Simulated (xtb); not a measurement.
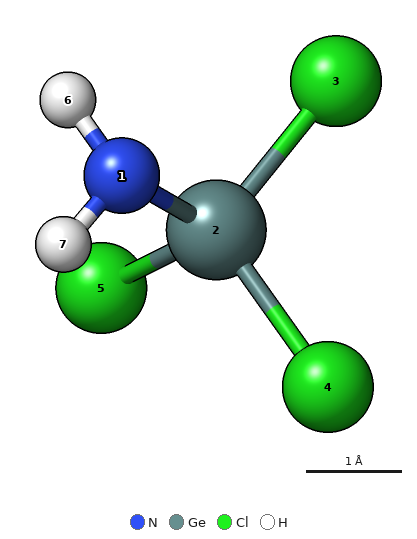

*The structure as given in the input (ball-and-stick view, seen at a tilt; atoms are numbered from 1 in the order of the input). Sticks mark near contacts.*

Bond lengths as drawn: Cl–Ge 2.11 to 2.15 Å, Ge–N 1.82 Å and H–N 1.01 Å.

Frequency calculation, with input and output: GeNH2Cl3

- system: GeNH2Cl3
- method: GFN1-xTB (xtb 6.7.1)

The geometry was optimised with GFN1-xTB.

### The program's output
```
* xtb version 6.7.1
   ID    Z sym.   atoms
    1    7 N      1
    2   32 Ge     2
    3   17 Cl     3-5
    4    1 H      6, 7

           -------------------------------------------------
          |                Calculation Setup                |
           -------------------------------------------------

          program call               : xtb input.xyz --hess --gfn 1 --input xcontrol -P 1
          coordinate file            : input.xyz
          omp threads                :                     1

           -------------------------------------------------
          |                 G F N 1 - x T B                 |
           -------------------------------------------------

      * Hamiltonian:
        H0-scaling (s, p, d)           1.850000    2.250000    2.000000
        zeta-weighting                 0.000000
      * Dispersion:
        s8                             2.400000
        a1                             0.630000
        a2                             5.000000
        s9                             0.000000
      * Repulsion:
        kExp                           1.500000
        rExp                           1.000000
      * Coulomb:
        alpha                          2.000000
        third order                    atomic
        anisotropic                    false
      * Halogen bond correction:
        rad-scale                      1.300000
        damping                        0.440000

          ...................................................
          :                      SETUP                      :
          :.................................................:
          :  # basis functions                  48          :
          :  # atomic orbitals                  44          :
          :  # shells                           18          :
          :  # electrons                        32          :
          :  # halogen bonds                     3          :
          :  max. iterations                   250          :
          :  Hamiltonian                  GFN1-xTB          :
          :  restarted?                      false          :
          :  GBSA solvation                  false          :
          :  PC potential                    false          :
          :  electronic temp.          300.0000000     K    :
          :  accuracy                    1.0000000          :
          :  -> integral cutoff          0.2500000E+02      :
          :  -> integral neglect         0.1000000E-07      :
          :  -> SCF convergence          0.1000000E-05 Eh   :
          :  -> wf. convergence          0.2000000E-04 e    :
          :  Broyden damping             0.4000000          :
          :  net charge                          0          :
          :  unpaired electrons                  0          :
          ...................................................

 iter      E             dE          RMSdq      gap      omega  full diag
   1    -18.8013648 -0.188014E+02  0.612E+00    4.85       0.0  T
   2    -18.5863836  0.214981E+00  0.506E+00    6.33       1.0  T
   3    -18.8201078 -0.233724E+00  0.324E+00    4.92       1.0  T
   4    -18.9278054 -0.107698E+00  0.391E-01    5.40       1.0  T
   5    -18.9303998 -0.259434E-02  0.806E-02    5.34       1.0  T
   6    -18.9303921  0.765952E-05  0.227E-02    5.34       1.7  T
   7    -18.9304012 -0.906550E-05  0.571E-03    5.34       6.6  T
   8    -18.9304012 -0.184480E-07  0.241E-03    5.34      15.7  T
   9    -18.9304013 -0.865547E-07  0.460E-04    5.34      82.2  T
  10    -18.9304013 -0.138374E-08  0.331E-05    5.34    1142.9  T
  11    -18.9304013 -0.151097E-10  0.104E-05    5.34    3642.4  T

   *** convergence criteria satisfied after 11 iterations ***

         #    Occupation            Energy/Eh            Energy/eV
      -------------------------------------------------------------
         1        2.0000           -0.9080150             -24.7083
       ...           ...                  ...                  ...
        10        2.0000           -0.4860017             -13.2248
        11        2.0000           -0.4835209             -13.1573
        12        2.0000           -0.4678281             -12.7302
        13        2.0000           -0.4669285             -12.7058
        14        2.0000           -0.4663108             -12.6890
        15        2.0000           -0.4657238             -12.6730
        16        2.0000           -0.4225860             -11.4991 (HOMO)
        17                         -0.2264120              -6.1610 (LUMO)
        18                         -0.1392622              -3.7895
        19                         -0.1358265              -3.6960
        20                         -0.1119113              -3.0453
        21                         -0.1001863              -2.7262
       ...                                ...                  ...
        44                          0.5713948              15.5484
      -------------------------------------------------------------
                  HL-Gap            0.1961740 Eh            5.3382 eV
             Fermi-level           -0.3244990 Eh           -8.8301 eV

 SCC (total)                   0 d,  0 h,  0 min,  0.017 sec
 SCC setup                      ...        0 min,  0.000 sec (  0.645%)
 Dispersion                     ...        0 min,  0.000 sec (  0.213%)
 classical contributions        ...        0 min,  0.000 sec (  0.125%)
 integral evaluation            ...        0 min,  0.004 sec ( 23.563%)
 iterations                     ...        0 min,  0.006 sec ( 32.711%)
 molecular gradient             ...        0 min,  0.007 sec ( 40.798%)
 printout                       ...        0 min,  0.000 sec (  1.843%)

         :::::::::::::::::::::::::::::::::::::::::::::::::::::
         ::                     SUMMARY                     ::
         :::::::::::::::::::::::::::::::::::::::::::::::::::::
         :: total energy             -18.870311708033 Eh    ::
         :: gradient norm              0.000172381398 Eh/a0 ::
         :: HOMO-LUMO gap              5.338165343887 eV    ::
         ::.................................................::
         :: SCC energy               -18.930401277732 Eh    ::
         :: -> electrostatic           0.028285172930 Eh    ::
         :: repulsion energy           0.063683201121 Eh    ::
         :: dispersion energy         -0.003593631422 Eh    ::
         :: halogen bond corr.         0.000000000000 Eh    ::
         :: add. restraining           0.000000000000 Eh    ::
         :: total charge              -0.000000000000 e     ::
         :::::::::::::::::::::::::::::::::::::::::::::::::::::

           -------------------------------------------------
          |                Numerical Hessian                |
           -------------------------------------------------
step length          :   0.00100
SCC accuracy         :   0.30000
Hessian scale factor :   1.00000
frozen atoms in %    :   0.00000    0
RMS gradient         :   0.00017
estimated CPU  time      0.01 min

writing file <hessian>.

 projected vibrational frequencies (cm⁻¹)
eigval :       -0.00    -0.00    -0.00     0.00     0.00     0.00
eigval :       98.33   129.10   150.90   155.22   170.56   170.79
eigval :      362.95   396.06   409.59   603.92   675.10   831.54
eigval :     1498.11  3461.33  3521.76
           -------------------------------------------------
          |                Property Printout                |
           -------------------------------------------------

    * Orbital Energies and Occupations

         #    Occupation            Energy/Eh            Energy/eV
      -------------------------------------------------------------
         1        2.0000           -0.9080149             -24.7083
       ...           ...                  ...                  ...
         4        2.0000           -0.7429848             -20.2176
         5        2.0000           -0.6072930             -16.5253
         6        2.0000           -0.5497008             -14.9581
         7        2.0000           -0.5145413             -14.0014
         8        2.0000           -0.5072194             -13.8021
         9        2.0000           -0.5067910             -13.7905
        10        2.0000           -0.4860016             -13.2248
        11        2.0000           -0.4835209             -13.1573
        12        2.0000           -0.4678280             -12.7302
        13        2.0000           -0.4669284             -12.7058
        14        2.0000           -0.4663108             -12.6890
        15        2.0000           -0.4657238             -12.6730
        16        2.0000           -0.4225859             -11.4991 (HOMO)
        17                         -0.2264119              -6.1610 (LUMO)
        18                         -0.1392621              -3.7895
        19                         -0.1358264              -3.6960
        20                         -0.1119112              -3.0453
        21                         -0.1001862              -2.7262
        22                         -0.0912900              -2.4841
        23                         -0.0550030              -1.4967
        24                         -0.0470819              -1.2812
        25                         -0.0460531              -1.2532
        26                         -0.0448833              -1.2213
        27                         -0.0425198              -1.1570
       ...                                ...                  ...
        44                          0.5713948              15.5484
      -------------------------------------------------------------
                  HL-Gap            0.1961740 Eh            5.3382 eV
             Fermi-level           -0.3244989 Eh           -8.8301 eV

  Mulliken/CM5 charges         n(s)   n(p)   n(d)
     1N    -0.51455 -0.95218   1.495  4.019  0.000
     2Ge    0.51789  0.52698   1.182  1.455  0.844
     3Cl   -0.12295 -0.10778   1.933  5.201 -0.011
     4Cl   -0.12289 -0.10771   1.933  5.201 -0.011
     5Cl   -0.16027 -0.14668   1.935  5.235 -0.010
     6H     0.20138  0.39367   0.799  0.000  0.000
     7H     0.20139  0.39369   0.799  0.000  0.000

Wiberg/Mayer (AO) data.
largest (>0.10) Wiberg bond orders for each atom

 ---------------------------------------------------------------------------
     #   Z sym  total        # sym  WBO       # sym  WBO       # sym  WBO
 ---------------------------------------------------------------------------
     1   7 N    3.095 --     2 Ge   1.029     7 H    0.939     6 H    0.939
     2  32 Ge   4.615 --     4 Cl   1.207     3 Cl   1.207     5 Cl   1.138
                             1 N    1.029
     3  17 Cl   1.377 --     2 Ge   1.207
     4  17 Cl   1.377 --     2 Ge   1.207
     5  17 Cl   1.334 --     2 Ge   1.138
     6   1 H    0.964 --     1 N    0.939
     7   1 H    0.964 --     1 N    0.939
 ---------------------------------------------------------------------------

Topologies differ in total number of bonds
Writing topology from bond orders to xtbtopo.mol

 dipole moment from electron density (au)
     X       Y       Z
  -0.1975   1.0516   0.5177  total (Debye):    3.021

           -------------------------------------------------
          |               Frequency Printout                |
           -------------------------------------------------
 projected vibrational frequencies (cm⁻¹)
eigval :       -0.00    -0.00    -0.00     0.00     0.00     0.00
eigval :       98.33   129.10   150.90   155.22   170.56   170.79
eigval :      362.95   396.06   409.59   603.92   675.10   831.54
eigval :     1498.11  3461.33  3521.76
 reduced masses (amu)
   1: 39.17   2: 40.05   3: 42.13   4: 37.90   5: 44.83   6: 34.39   7: 13.94   8: 31.78
   9: 29.03  10: 45.99  11: 31.16  12: 21.28  13: 44.62  14: 43.24  15: 49.42  16: 22.76
  17:  4.65  18:  2.95  19:  2.08  20:  1.55  21:  2.10
 IR intensities (km·mol⁻¹)
   1:  0.27   2:  0.38   3:  0.19   4:  0.48   5:  0.16   6:  0.92   7: 56.50   8:  5.04
   9:  2.01  10: 33.20  11: 17.80  12: 40.14  13: 99.14  14: 83.25  15:142.21  16:179.55
Molecule has the following symmetry elements: (sigma)
It seems to be the Cs point group
  17:271.74  18: 91.99  19: 73.87  20:  3.65  21:  1.12
 Raman intensities (Ä⁴*amu⁻¹)
   1:  0.00   2:  0.00   3:  0.00   4:  0.00   5:  0.00   6:  0.00   7:  0.00   8:  0.00
   9:  0.00  10:  0.00  11:  0.00  12:  0.00  13:  0.00  14:  0.00  15:  0.00  16:  0.00
  17:  0.00  18:  0.00  19:  0.00  20:  0.00  21:  0.00
 output can be read by thermo (or use thermo option).
 writing <g98.out> molden fake output.
 recommended (thermochemical) frequency scaling factor: 1.0
           -------------------------------------------------
          |             Thermodynamic Functions             |
           -------------------------------------------------

cs  symmetry found (for desy threshold:  0.10E+00) used in thermo

          ...................................................
          :                      SETUP                      :
          :.................................................:
          :  # frequencies                          15      :
          :  # imaginary freq.                       0      :
          :  linear?                             false      :
          :  only rotor calc.                    false      :
          :  symmetry                               cs      :
          :  rotational number                       1      :
          :  scaling factor                  1.0000000      :
          :  rotor cutoff                   50.0000000 cm⁻¹ :
          :  imag. cutoff                  -20.0000000 cm⁻¹ :
          :.................................................:

    mode    ω/cm⁻¹     T·S(HO)/kcal·mol⁻¹    T·S(FR)/kcal·mol⁻¹   T·S(vib)
   ------------------------------------------------------------------------
       1     98.33    -1.03971 ( 93.73%)    -0.85606 (  6.27%)    -1.02820
       2    129.10    -0.88235 ( 97.80%)    -0.77544 (  2.20%)    -0.88000
       3    150.90    -0.79331 ( 98.81%)    -0.72922 (  1.19%)    -0.79255
       4    155.22    -0.77734 ( 98.93%)    -0.72086 (  1.07%)    -0.77673
       5    170.56    -0.72430 ( 99.27%)    -0.69296 (  0.73%)    -0.72407
       6    170.79    -0.72355 ( 99.27%)    -0.69257 (  0.73%)    -0.72333
   ------------------------------------------------------------------------

   temp. (K)  partition function   enthalpy   heat capacity  entropy
                                   cal/mol     cal/K/mol   cal/K/mol   J/K/mol
 298.15  VIB   123.                 3279.928     18.370     20.509
         ROT  0.493E+06              888.752      2.981     29.031
         INT  0.606E+08             4168.681     21.351     49.540
         TR   0.263E+28             1481.254      4.968     41.690
         TOT                        5649.9347    26.3188    91.2301   381.7068

       T/K    H(0)-H(T)+PV         H(T)/Eh          T*S/Eh         G(T)/Eh
   ------------------------------------------------------------------------
    298.15    0.900374E-02    0.377890E-01    0.433464E-01   -0.555740E-02
   ------------------------------------------------------------------------

         :::::::::::::::::::::::::::::::::::::::::::::::::::::
         ::                  THERMODYNAMIC                  ::
         :::::::::::::::::::::::::::::::::::::::::::::::::::::
         :: total free energy         -18.875869103615 Eh   ::
         ::.................................................::
         :: total energy              -18.870311708035 Eh   ::
         :: zero point energy           0.028785237137 Eh   ::
         :: G(RRHO) w/o ZPVE           -0.034342632717 Eh   ::
         :: G(RRHO) contrib.           -0.005557395580 Eh   ::
         :::::::::::::::::::::::::::::::::::::::::::::::::::::

           -------------------------------------------------
          | TOTAL ENERGY              -18.870311708035 Eh   |
          | TOTAL ENTHALPY            -18.832522726773 Eh   |
          | TOTAL FREE ENERGY         -18.875869103615 Eh   |
          | GRADIENT NORM               0.000172369758 Eh/α |
          | HOMO-LUMO GAP               5.338167359770 eV   |
           -------------------------------------------------

------------------------------------------------------------------------
------------------------------------------------------------------------
 total:
 *  cpu-time:     0 d,  0 h,  0 min,  0.648 sec
 * ratio c/w:     0.998 speedup
 SCF:
 *  cpu-time:     0 d,  0 h,  0 min,  0.017 sec
 * ratio c/w:     0.984 speedup
 analytical hessian:
 *  cpu-time:     0 d,  0 h,  0 min,  0.620 sec
 * ratio c/w:     0.999 speedup
```

### File vibspectrum
```
$vibrational spectrum
#  mode     symmetry     wave number   IR intensity    selection rules
#                         cm**(-1)      (km*mol⁻¹)        IR
     1                      -0.00         0.00000          -
     2                      -0.00         0.00000          -
     3                      -0.00         0.00000          -
     4                       0.00         0.00000          -
     5                       0.00         0.00000          -
     6                       0.00         0.00000          -
     7        a             98.33        56.49939         YES
     8        a            129.10         5.03989         YES
     9        a            150.90         2.01464         YES
    10        a            155.22        33.19891         YES
    11        a            170.56        17.79646         YES
    12        a            170.79        40.13576         YES
    13        a            362.95        99.14469         YES
    14        a            396.06        83.24699         YES
    15        a            409.59       142.21206         YES
    16        a            603.92       179.54506         YES
    17        a            675.10       271.73646         YES
    18        a            831.54        91.98507         YES
    19        a           1498.11        73.87480         YES
    20        a           3461.33         3.65461         YES
    21        a           3521.76         1.12490         YES
$end
```

### Standard error
```
normal termination of xtb
```

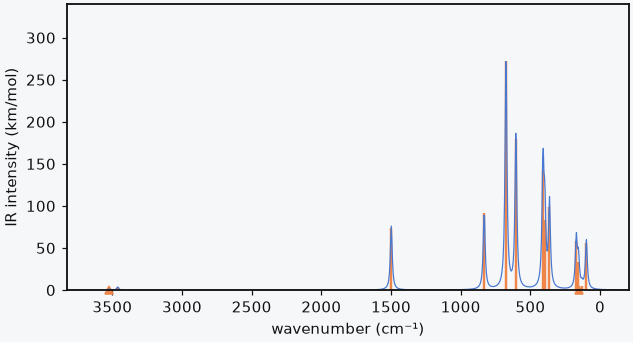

*Harmonic infrared spectrum, unscaled: sticks (degenerate modes added up, dark ones marked on the axis) with a Lorentzian envelope of 16 cm⁻¹ full width, scaled to the tallest stick.*

15 modes from 98 to 3522 cm⁻¹, none imaginary. The strongest line is at 675 cm⁻¹ (272 km/mol). All modes, in cm⁻¹ (km/mol): 98 (56), 129 (5.0), 151 (2.0), 155 (33), 171 (17.8), 171 (40), 363 (99), 396 (83), 410 (142), 604 (180), 675 (272), 832 (92), 1498 (74), 3461 (3.7), 3522 (1.1).

This output came from the following input.

### Input (input.xyz)
```
7
start
N     -0.488341     0.545909     1.007318
Ge     0.177272    -0.422577    -0.381017
Cl     1.665256    -1.741790     0.332468
Cl    -1.382170    -1.533175    -1.274427
Cl     1.061582     0.814104    -1.898184
H      0.232136     1.082424     1.464883
H     -1.204435     1.187007     0.703259
```

### File .CHRG
```
0
```

### File .UHF
```
0
```

### File xcontrol
```
$hess
   step=0.001
$end
```

Run as:
```bash
xtb input.xyz --hess --gfn 1 --input xcontrol -P 1 | tee run.log
```

### Key numbers

| quantity | value |
| --- | --- |
| outcome | converged |
| electrons treated | 32 |
| total energy | −18.870312 hartree |
| dispersion energy | −0.003594 hartree |
| basis functions | 48 |
| HOMO | −11.50 eV |
| LUMO | −6.16 eV |
| zero-point energy | 0.028785 hartree |
| dipole moment | 3.02 D |
| wavenumbers, lowest and highest | 98 and 3522 cm⁻¹ |
| hardware | 1 thread of Intel Xeon @ 2.50GHz (Skylake/Cascade Lake), 189 GiB of memory available, shared host |
| wall time | 0.68 s |
| peak memory | 0.072 GiB |

### Notes

Settings chosen away from the usual ones: method = gfn1-xtb; task = frequencies; x = {"hess_step": 0.001}; geo = {"prev": "A"}.
